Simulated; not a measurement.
# Changing one interface of CoSi2/GaP/CoSi2, part 6 of 7

Aim: how does a layer inserted at one face change the conductance of CoSi2/GaP/CoSi2? Both electrodes are CoSi2 fluorite(111) turned by 180 degrees (type B); the barrier is GaP zinc blende(111) (whole bilayers). In the first transport cell, after relaxation, the nearest pair of electrode and barrier is Si–P at 2.30 Å, along the normal, at the lower face and Si–Ga at 2.51 Å, along the normal, at the upper one. Added layers are forced onto the same net, whatever their own spacing. All share a net of side 3.843 Å, which strains the lower electrode by +1.4 % and the barrier by -1.4 %, against typed lattice constants near PBE's. The first steps treat the bulk electrodes alone.

PBE DFT, plane waves, PAW files (the session's first sound run).

So far, transmission at the energy nearest the Fermi level, one spin: step 4 (transmission over a wide range of energy, inserted clean, atomic planes in the …) 0.0423; step 5 (conductance on a fine mesh, inserted clean, atomic planes in the barrier 6) 0.0458; step 7 (transmission over a wide range of energy, inserted 1 monolayer of Zn at the …) 0.0170. Also channels at the energy nearest the Fermi level, one spin: step 4 1.27; step 5 1.37.

### 8. Conductance, inserted 1 monolayer of Zn at the left face, gap between the electrodes 13.68 Å

Level of this step: PBE DFT, plane waves, PAW files; ballistic transmission by layer matching between semi-infinite leads.

The conductance of the changed junction, on the mesh and energies of the first conductance run.

input.yaml reads:

```yaml
crystal:
  lattice:
    - [3.843, 0.0, 0.0]
    - [-1.9215, 3.3281356267, 0.0]
    - [0.0, 0.0, 78.0445740907]
  atoms:
    - { symbol: Co, position: [0.33333333, 0.66666667, 0.0896923339] }
    - { symbol: Si, position: [0.0, 0.0, 0.0992371628] }
    - { symbol: Si, position: [0.33333333, 0.66666667, 0.1194082371] }
    - { symbol: Co, position: [0.0, 0.0, 0.1289530659] }
    - { symbol: Si, position: [0.66666667, 0.33333333, 0.1384978948] }
    - { symbol: Si, position: [0.0, 0.0, 0.1586689691] }
    - { symbol: Co, position: [0.66666667, 0.33333333, 0.168213798] }
    - { symbol: Si, position: [0.33333333, 0.66666667, 0.1777586268] }
    - { symbol: Si, position: [0.66666667, 0.33333333, 0.1979297011] }
    - { symbol: Co, position: [0.33333333, 0.66666667, 0.20747453] }
    - { symbol: Si, position: [0.0, 0.0, 0.2170193588] }
    - { symbol: Si, position: [0.33333333, 0.66666667, 0.2371904332] }
    - { symbol: Co, position: [0.0, 0.0, 0.246735262] }
    - { symbol: Si, position: [0.66666667, 0.33333333, 0.2562800909] }
    - { symbol: Si, position: [0.0, 0.0, 0.2764511652] }
    - { symbol: Co, position: [0.66666667, 0.33333333, 0.285995994] }
    - { symbol: Si, position: [0.33333333, 0.66666667, 0.2955408229] }
    - { symbol: Si, position: [0.66666667, 0.33333333, 0.3157118972] }
    - { symbol: Co, position: [0.33333333, 0.66666667, 0.3252567261] }
    - { symbol: Si, position: [0.0, 0.0, 0.3348015549] }
    - { symbol: Si, position: [0.33333333, 0.66666667, 0.3549726292] }
    - { symbol: Co, position: [0.0, 0.0, 0.3645174581] }
    - { symbol: Si, position: [0.66666667, 0.33333333, 0.3740622869] }
    - { symbol: Si, position: [0.0, 0.0, 0.3942333613] }
    - { symbol: Co, position: [0.66666667, 0.33333333, 0.4037781901] }
    - { symbol: Si, position: [0.33333333, 0.66666667, 0.4125238286] }
    - { symbol: Zn, position: [0.66666667, 0.33333333, 0.4337994353] }
    - { symbol: P, position: [0.66666667, 0.33333333, 0.4631134857] }
    - { symbol: Ga, position: [0.0, 0.0, 0.4735799162] }
    - { symbol: P, position: [0.0, 0.0, 0.5041107295] }
    - { symbol: Ga, position: [0.33333333, 0.66666667, 0.5145330454] }
    - { symbol: P, position: [0.33333333, 0.66666667, 0.545101276] }
    - { symbol: Ga, position: [0.66666667, 0.33333333, 0.5556474471] }
    - { symbol: Si, position: [0.66666667, 0.33333333, 0.5877971763] }
    - { symbol: Co, position: [0.33333333, 0.66666667, 0.5962218099] }
    - { symbol: Si, position: [0.0, 0.0, 0.6057666387] }
    - { symbol: Si, position: [0.33333333, 0.66666667, 0.6259377131] }
    - { symbol: Co, position: [0.0, 0.0, 0.6354825419] }
    - { symbol: Si, position: [0.66666667, 0.33333333, 0.6450273708] }
    - { symbol: Si, position: [0.0, 0.0, 0.6651984451] }
    - { symbol: Co, position: [0.66666667, 0.33333333, 0.6747432739] }
    - { symbol: Si, position: [0.33333333, 0.66666667, 0.6842881028] }
    - { symbol: Si, position: [0.66666667, 0.33333333, 0.7044591771] }
    - { symbol: Co, position: [0.33333333, 0.66666667, 0.714004006] }
    - { symbol: Si, position: [0.0, 0.0, 0.7235488348] }
    - { symbol: Si, position: [0.33333333, 0.66666667, 0.7437199091] }
    - { symbol: Co, position: [0.0, 0.0, 0.753264738] }
    - { symbol: Si, position: [0.66666667, 0.33333333, 0.7628095668] }
    - { symbol: Si, position: [0.0, 0.0, 0.7829806412] }
    - { symbol: Co, position: [0.66666667, 0.33333333, 0.79252547] }
    - { symbol: Si, position: [0.33333333, 0.66666667, 0.8020702989] }
    - { symbol: Si, position: [0.66666667, 0.33333333, 0.8222413732] }
    - { symbol: Co, position: [0.33333333, 0.66666667, 0.831786202] }
    - { symbol: Si, position: [0.0, 0.0, 0.8413310309] }
    - { symbol: Si, position: [0.33333333, 0.66666667, 0.8615021052] }
    - { symbol: Co, position: [0.0, 0.0, 0.8710469341] }
    - { symbol: Si, position: [0.66666667, 0.33333333, 0.8805917629] }
    - { symbol: Si, position: [0.0, 0.0, 0.9007628372] }
    - { symbol: Co, position: [0.66666667, 0.33333333, 0.9103076661] }
kpoints:
  mp_grid: { grid: [8, 8, 1] }
scf:
  occupations: { method: fermi_dirac, width: 0.1 }
  max_iter: 150
hamiltonian:
  xc: pbe
output:
  transmission:
    kmesh: [24, 24]
    e_range: [-0.26, 0.27]
    de: 0.0375
    leads: [[11, 14], [45, 48]]
```

Launch:

```console
$ dft run input.yaml --threads 8 --pin off --max-ram 24576MiB --backend cpu --events-out ev --progress --plain --runs-dir out
```

Numbers of over 12 decimals in the logs are rounded to 6 here.

Output:

```text
[...]
Crystal: 59 atoms, lattice volume = 998.192 Å³
Basis set: ecut = 420 eV, 19425 PW (Γ)
Bands: 313, of which v1, the nominal top of the filled ones, is band 254 counted from 1 (253 counted from 0)
Symmetry: 6 space group operations
[...]
k-points: 10 of 64 (time reversal used)
[...]
SCF iter   1: F=—  HF=-130845.199697 eV  |F-HF|=—  |Δ(HF+E_count)|=         —  Δρ=1.01e-2  dr2=5.61e1  ethr=1.77e-3  ⟨swp⟩=8.3  Hψ=14972  notcnv=0  defer=104
[...]
SCF iter  13: F=-130845.052850 eV  HF=-130845.052850 eV  |F-HF|=8.79e-9  |Δ(HF+E_count)|=   5.70e-9  Δρ=6.79e-7  dr2=1.48e-8  ethr=1.97e-11  ⟨swp⟩=2.4  Hψ=5830  notcnv=0
SCF 1 converged in 13 iterations: F = -130845.052850 eV  dr2 = 1.48e-8
[...]
transmission: 362 of 3599 steps passed
transmission: 724 of 3599 steps passed
[...]
transmission: 3599 of 3599 steps passed
SCF converged after 13 iterations
Free energy (F): -130845.052850 eV
[...]
Internal energy: -130844.273696 eV  (E = F + TS)
E sigma→0 (E₀):  -130844.663273 eV
Entropy (-TS):   -0.779154 eV (-13.206 meV/atom)
Fermi energy:    8.866485 eV
[...]
--- Band table (eV; the first three rows and the last of 10) ---
  k-point 0: bands = [... 250 lower, 10.2778, 10.2778, 10.5077, 10.6197, 10.6500, 10.6750, 10.7175, 10.7175, ... 55 higher]
  k-point 1: bands = [... 250 lower, 9.9588, 9.9809, 10.0797, 10.1521, 10.1844, 10.2318, 10.2945, 10.3288, ... 55 higher]
  k-point 2: bands = [... 250 lower, 9.2149, 9.2676, 9.2751, 9.2996, 9.6088, 9.6189, 9.6360, 9.6390, ... 55 higher]
  k-point 9: bands = [... 250 lower, 8.3014, 8.3268, 8.3619, 8.3816, 8.3936, 8.3989, 8.4093, 8.4249, ... 55 higher]
--- Transmission ---
  basis      : 109 plane waves across, 59 finite elements along
  points     : 61, standing for a mesh of 24 x 24
[...]
filled         : 8.8 meV over the level at which it is neutral
    channels       : 1.369792e0 a spin
[...]
slowest decay  : 0.1057 /Å at (0.4167, 0.0833)
[...]
filled         : 9.7 meV over the level at which it is neutral
    channels       : 1.369792e0 a spin
[...]
slowest decay  : 0.1064 /Å at (0.4167, 0.0833)
  junction   : crystal 0 to crystal 1, 20.79 to 57.26 Å
    transmission   : 1.750067e-2 a spin
[...]
resistance     : 9.3749e-2 Ω µm² beyond half of each lead's own
```

The job ended after 8.4 min (8 threads of Arm Neoverse N1, shared host; peak memory 11 GiB; 57 min of CPU time).

Numbers from this step:

* transmission at the energy nearest the Fermi level, one spin: 0.01750
* channels at the energy nearest the Fermi level, one spin: 1.370
* channels of the upper lead: 1.370
* ballistic conductance of the lower lead: 8.08e14 S/m²
* junction conductance: 1.05e13 S/m²
* error estimates by source, in the log's order: 0.1, 1.3, 18.3, 2.8, 0.7 %
* added resistance times area: 0.09375 Ω um²

One spin. Table of transmission, zone mean by energy, zero at the Fermi level:

| energy (eV) | transmission, zone mean |
| --- | --- |
| -0.260 | 0.0256 |
| -0.223 | 0.0216 |
| -0.185 | 0.0201 |
| -0.147 | 0.0200 |
| -0.110 | 0.0188 |
| -0.072 | 0.0177 |
| -0.035 | 0.0178 |
| 0.003 | 0.0175 |
| 0.040 | 0.0168 |
| 0.077 | 0.0163 |
| 0.115 | 0.0163 |
| 0.152 | 0.0162 |
| 0.190 | 0.0161 |
| 0.228 | 0.0159 |
| 0.265 | 0.0161 |

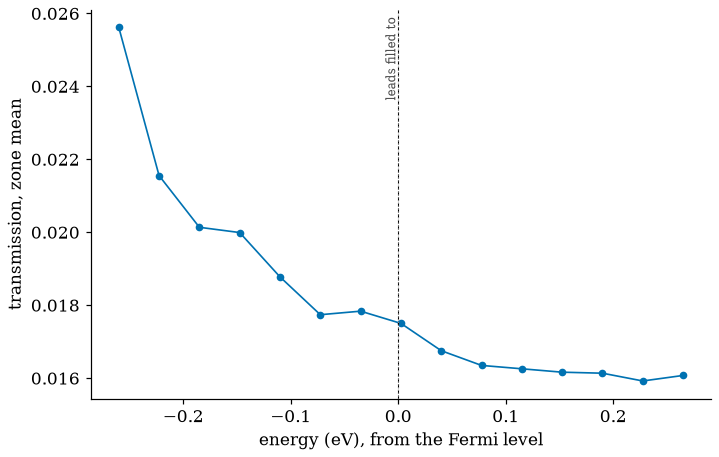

Transmission, zone mean, plotted against energy.

One spin. Table of open channels, zone mean, lower lead = upper lead by energy, zero at the Fermi level:

| energy (eV) | open channels, zone mean, lower lead = upper lead |
| --- | --- |
| -0.260 | 1.62 |
| -0.223 | 1.57 |
| -0.185 | 1.47 |
| -0.147 | 1.45 |
| -0.110 | 1.42 |
| -0.072 | 1.39 |
| -0.035 | 1.35 |
| 0.003 | 1.37 |
| 0.040 | 1.26 |
| 0.077 | 1.23 |
| 0.115 | 1.21 |
| 0.152 | 1.20 |
| 0.190 | 1.20 |
| 0.228 | 1.17 |
| 0.265 | 1.12 |

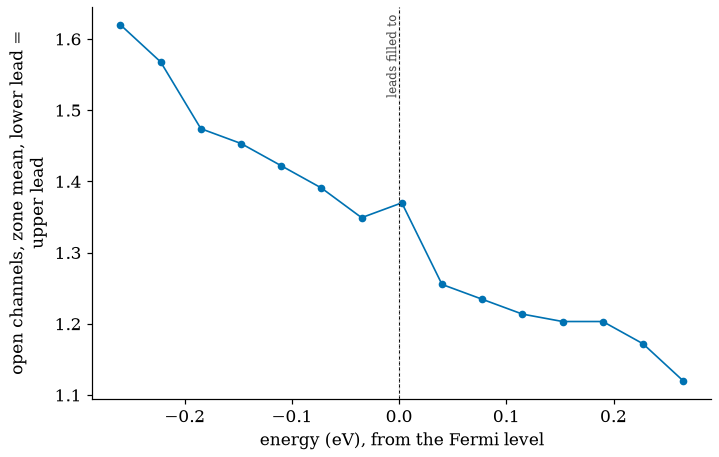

Open channels, zone mean, lower lead = upper lead against energy.

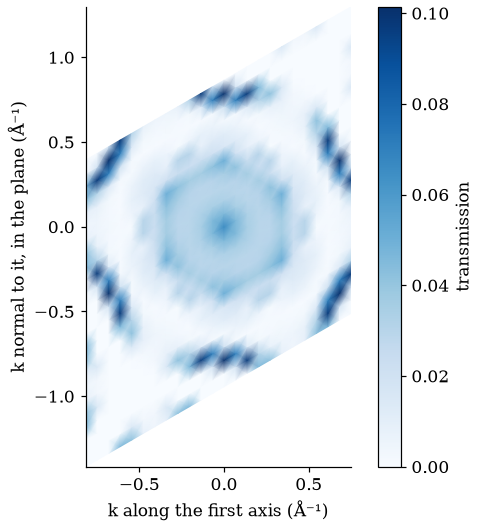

Transmission over k1 and k2. At 0.0025 eV from the Fermi level.

G = 1.1e13 S/m² (1/G = 0.0950 Ω µm²), 0.38 times the clean junction. The largest error estimate is 18 %, from the mesh across the current. In the worse lead the potential repeats within 3.3 meV, which the program lets pass.

### 9. Relaxing the interfaces, 15 atoms, inserted 1 monolayer of Ti at the left face

This step: PBE DFT, plane waves, PAW files.

System of this step: CoSi2/1 monolayer of Ti/GaP/CoSi2. The cell holds 15 atoms: 6 Si, 2 Co, 1 Ti, 3 P and 3 Ga. Its edges and angles: a = 3.843 Å, b = 3.843 Å, c = 36.096 Å, α = 90.0°, β = 90.0°, γ = 120.0°. Vacuum lies along c.

The new interface needs a relaxation of its own, since bond lengths at the faces set the dipole and the overlap. A short slab in vacuum serves: only the barrier and the layers next to it are taken over, and later cells can add or drop layers in the barrier's middle. The dipole correction removes the field that unlike faces would set up across the vacuum.

input.yaml reads:

```yaml
crystal:
  lattice:
    - [3.843, 0.0, 0.0]
    - [-1.9215, 3.3281356267, 0.0]
    - [0.0, 0.0, 36.0963363888]
  atoms:
    - { symbol: Si, position: [0.66666667, 0.33333333, 0.2216291402] }
    - { symbol: Si, position: [0.0, 0.0, 0.2640760823] }
    - { symbol: Co, position: [0.66666667, 0.33333333, 0.2852995534] }
    - { symbol: Si, position: [0.33333333, 0.66666667, 0.3065230244] }
    - { symbol: Ti, position: [0.66666667, 0.33333333, 0.352000197] }
    - { symbol: P, position: [0.66666667, 0.33333333, 0.4273541047] }
    - { symbol: Ga, position: [0.0, 0.0, 0.4495972382] }
    - { symbol: P, position: [0.0, 0.0, 0.5163266388] }
    - { symbol: Ga, position: [0.33333333, 0.66666667, 0.5385697723] }
    - { symbol: P, position: [0.33333333, 0.66666667, 0.6052991728] }
    - { symbol: Ga, position: [0.66666667, 0.33333333, 0.6275423064] }
    - { symbol: Si, position: [0.66666667, 0.33333333, 0.6934769756] }
    - { symbol: Co, position: [0.33333333, 0.66666667, 0.7147004466] }
    - { symbol: Si, position: [0.0, 0.0, 0.7359239177] }
    - { symbol: Si, position: [0.33333333, 0.66666667, 0.7783708598] }
kpoints:
  mp_grid: { grid: [8, 8, 1] }
scf:
  occupations: { method: fermi_dirac, width: 0.1 }
  max_iter: 150
hamiltonian:
  xc: pbe
efield:
  axis: 3
  dipole_correction: true
relax:
  f_tol: 0.04
  max_steps: 60
output:
  forces: true
```

Output:

```text
[...]
Crystal: 15 atoms, lattice volume = 461.673 Å³
Basis set: ecut = 420 eV, 9001 PW (Γ), exchange–correlation on 54×54×486 points (8 copies of the dense FFT grid, shifted against one another)
Bands: 77, of which v1, the nominal top of the filled ones, is band 62 counted from 1 (61 counted from 0)
Symmetry: 6 space group operations
[...]
- { symbol: Ga, position: [0.333333, 0.666667, 0.536439] }
    - { symbol: P, position: [0.333333, 0.666667, 0.602770] }
    - { symbol: Ga, position: [0.666667, 0.333333, 0.625388] }
    - { symbol: Si, position: [0.666667, 0.333333, 0.695107] }
    - { symbol: Co, position: [0.333333, 0.666667, 0.713285] }
[...]
- { symbol: Si, position: [0.333333, 0.666667, 0.774496] }
[key lines of the parts left out:]
SCF converged after 8 iterations
Free energy (F): -30183.806110 eV
Fermi energy:    2.918647 eV
Dipole field:    D = 0.012058 V/Å  (p = 0.030766 e·Å, saw-weighted, corrected)
Work function:   Φ+ = 4.9441 eV   Φ− = 5.3794 eV
```

The job ended after 36 s (8 threads; peak memory 1.7 GiB; 4.5 min of CPU time).

The steps of the relaxation:

| step | energy less that of the first step (eV) | largest force component (eV/Å) |
| --- | --- | --- |
| 1 | 0.0000 | 1.3003 |
| 2 | -0.2772 | 0.6491 |
| 3 | -0.3509 | 0.2110 |
| 4 | -0.3590 | 0.1212 |
| 5 | -0.3623 | 0.0187 |

The run keeps the 6 symmetry operations that it works with, so distortions that break them were not tested.

The atoms that moved most (Å):

| atom | dx | dy | dz | length |
| --- | --- | --- | --- | --- |
| Si4 | 0.000 | 0.000 | 0.290 | 0.290 |
| Co3 | 0.000 | 0.000 | 0.156 | 0.156 |
| Si1 | 0.000 | 0.000 | 0.140 | 0.140 |
| Si15 | 0.000 | 0.000 | -0.140 | 0.140 |
| Ti5 | 0.000 | 0.000 | 0.109 | 0.109 |
| P6 | 0.000 | 0.000 | -0.098 | 0.098 |
| P10 | 0.000 | 0.000 | -0.091 | 0.091 |
| P8 | 0.000 | 0.000 | -0.080 | 0.080 |

The largest force component on a free atom ends at 0.019 eV/Å. The work functions of the outer faces are 5.38 and 4.94 eV.

### 10. Transmission over a wide range of energy, inserted 1 monolayer of Ti at the left face, gap between the electrodes 13.74 Å

This step: PBE DFT, plane waves, PAW files; ballistic transmission by layer matching between semi-infinite leads.

System of this step: CoSi2/1 monolayer of Ti/GaP/CoSi2. The cell holds 59 atoms: 18 Co, 34 Si, 1 Ti, 3 P and 3 Ga. Cell: a = 3.843 Å, b = 3.843 Å, c = 78.318 Å, α = 90.0°, β = 90.0°, γ = 120.0°. Regions: left electrode, 26 atoms (9 Co and 17 Si); barrier, 7 atoms (1 Ti, 3 P and 3 Ga); right electrode, 26 atoms (17 Si and 9 Co). Vacuum lies along c.

A wide window again for the changed junction, to set beside the clean one.

input.yaml reads:

```yaml
crystal:
  lattice:
    - [3.843, 0.0, 0.0]
    - [-1.9215, 3.3281356267, 0.0]
    - [0.0, 0.0, 78.3179039915]
  atoms:
    - { symbol: Co, position: [0.33333333, 0.66666667, 0.0893793072] }
    - { symbol: Si, position: [0.0, 0.0, 0.0988908245] }
    - { symbol: Si, position: [0.33333333, 0.66666667, 0.1189915017] }
    - { symbol: Co, position: [0.0, 0.0, 0.1285030191] }
    - { symbol: Si, position: [0.66666667, 0.33333333, 0.1380145364] }
    - { symbol: Si, position: [0.0, 0.0, 0.1581152136] }
    - { symbol: Co, position: [0.66666667, 0.33333333, 0.1676267309] }
    - { symbol: Si, position: [0.33333333, 0.66666667, 0.1771382483] }
    - { symbol: Si, position: [0.66666667, 0.33333333, 0.1972389254] }
    - { symbol: Co, position: [0.33333333, 0.66666667, 0.2067504428] }
    - { symbol: Si, position: [0.0, 0.0, 0.2162619601] }
    - { symbol: Si, position: [0.33333333, 0.66666667, 0.2363626373] }
    - { symbol: Co, position: [0.0, 0.0, 0.2458741546] }
    - { symbol: Si, position: [0.66666667, 0.33333333, 0.255385672] }
    - { symbol: Si, position: [0.0, 0.0, 0.2754863491] }
    - { symbol: Co, position: [0.66666667, 0.33333333, 0.2849978665] }
    - { symbol: Si, position: [0.33333333, 0.66666667, 0.2945093838] }
    - { symbol: Si, position: [0.66666667, 0.33333333, 0.314610061] }
    - { symbol: Co, position: [0.33333333, 0.66666667, 0.3241215784] }
    - { symbol: Si, position: [0.0, 0.0, 0.3336330957] }
    - { symbol: Si, position: [0.33333333, 0.66666667, 0.3537337729] }
    - { symbol: Co, position: [0.0, 0.0, 0.3632452902] }
    - { symbol: Si, position: [0.66666667, 0.33333333, 0.3727568076] }
    - { symbol: Si, position: [0.0, 0.0, 0.3928574847] }
    - { symbol: Co, position: [0.66666667, 0.33333333, 0.4023690021] }
    - { symbol: Si, position: [0.33333333, 0.66666667, 0.4138580462] }
    - { symbol: Ti, position: [0.66666667, 0.33333333, 0.4325030705] }
    - { symbol: P, position: [0.66666667, 0.33333333, 0.464594389] }
    - { symbol: Ga, position: [0.0, 0.0, 0.4752131576] }
    - { symbol: P, position: [0.0, 0.0, 0.5058335726] }
    - { symbol: Ga, position: [0.33333333, 0.66666667, 0.516123217] }
    - { symbol: P, position: [0.33333333, 0.66666667, 0.5466950928] }
    - { symbol: Ga, position: [0.66666667, 0.33333333, 0.5571197274] }
    - { symbol: Si, position: [0.66666667, 0.33333333, 0.589252572] }
    - { symbol: Co, position: [0.33333333, 0.66666667, 0.5976309979] }
    - { symbol: Si, position: [0.0, 0.0, 0.6071425153] }
    - { symbol: Si, position: [0.33333333, 0.66666667, 0.6272431924] }
    - { symbol: Co, position: [0.0, 0.0, 0.6367547098] }
    - { symbol: Si, position: [0.66666667, 0.33333333, 0.6462662271] }
    - { symbol: Si, position: [0.0, 0.0, 0.6663669043] }
    - { symbol: Co, position: [0.66666667, 0.33333333, 0.6758784216] }
    - { symbol: Si, position: [0.33333333, 0.66666667, 0.685389939] }
    - { symbol: Si, position: [0.66666667, 0.33333333, 0.7054906162] }
    - { symbol: Co, position: [0.33333333, 0.66666667, 0.7150021335] }
    - { symbol: Si, position: [0.0, 0.0, 0.7245136509] }
    - { symbol: Si, position: [0.33333333, 0.66666667, 0.744614328] }
    - { symbol: Co, position: [0.0, 0.0, 0.7541258454] }
    - { symbol: Si, position: [0.66666667, 0.33333333, 0.7636373627] }
    - { symbol: Si, position: [0.0, 0.0, 0.7837380399] }
    - { symbol: Co, position: [0.66666667, 0.33333333, 0.7932495572] }
    - { symbol: Si, position: [0.33333333, 0.66666667, 0.8027610746] }
    - { symbol: Si, position: [0.66666667, 0.33333333, 0.8228617517] }
    - { symbol: Co, position: [0.33333333, 0.66666667, 0.8323732691] }
    - { symbol: Si, position: [0.0, 0.0, 0.8418847864] }
    - { symbol: Si, position: [0.33333333, 0.66666667, 0.8619854636] }
    - { symbol: Co, position: [0.0, 0.0, 0.8714969809] }
    - { symbol: Si, position: [0.66666667, 0.33333333, 0.8810084983] }
    - { symbol: Si, position: [0.0, 0.0, 0.9011091755] }
    - { symbol: Co, position: [0.66666667, 0.33333333, 0.9106206928] }
kpoints:
  mp_grid: { grid: [8, 8, 1] }
scf:
  occupations: { method: fermi_dirac, width: 0.1 }
  max_iter: 150
hamiltonian:
  xc: pbe
output:
  transmission:
    kmesh: [12, 12]
    e_range: [-4, 2]
    de: 0.1
    leads: [[11, 14], [45, 48]]
  dos: { projected: true, e_range: [-6, 5], de: 0.05 }
  write_potential: true
  write_density: true
  volumetric_format: npy
```

Output:

```text
[...]
Crystal: 59 atoms, lattice volume = 1001.688 Å³
Basis set: ecut = 420 eV, 19533 PW (Γ)
Bands: 313, of which v1, the nominal top of the filled ones, is band 254 counted from 1 (253 counted from 0)
Symmetry: 6 space group operations
[...]
k-points: 10 of 64 (time reversal used)
[...]
--- Transmission ---
  basis      : 109 plane waves across, 79 finite elements along
  points     : 19, standing for a mesh of 12 x 12
[...]
channels       : 1.270833e0 a spin
[...]
slowest decay  : 0.1090 /Å at (0.4167, 0.0833)
[...]
channels       : 1.270833e0 a spin
[...]
slowest decay  : 0.1046 /Å at (0.4167, 0.0833)
  junction   : crystal 0 to crystal 1, 20.79 to 57.53 Å
    transmission   : 3.404716e-2 a spin
[...]
[key lines of the parts left out:]
SCF converged after 13 iterations
Free energy (F): -130025.330688 eV
Fermi energy:    8.905996 eV
```

Wall time 7.8 min (8 threads); peak memory 11 GiB; 59 min of CPU time.

At the Fermi level the transmission is 0.034, as a zone mean for one spin on this coarse mesh. In the worse lead the potential repeats within 7.1 meV, which the program lets pass.

(Continued in part 7 of 7.)

[Logs are printed without paths, hosts, clocks, repeated set-up lines and the standing remarks that a program may print on its own settings, such as how far it seeks lower states.]

[Hosts, paths, dates, database ids (printed as entryN), source tags and the programs' standing remarks are cut or masked in the printed files.]
